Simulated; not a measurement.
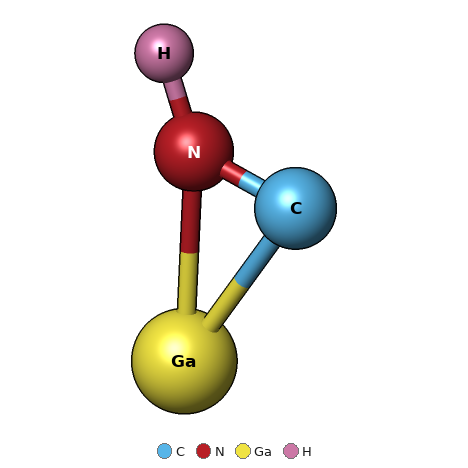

Charge 0, doublet. The geometry was computed by an optimisation with PBE-D4/def2-SVP. No frequency run is at hand to confirm it as a minimum. Level of theory: UKS PBE-D4/def2-SVP.

Predict the main results.

The species is CHGaN.
- dipole moment: 1.76 D
- ⟨S²⟩ of the determinant: 0.754

Timing: the run behind this (4 atoms in its input) took 9 s of wall time on 2 threads of Arm Neoverse V2. The host was shared with other jobs. The program was a development build.
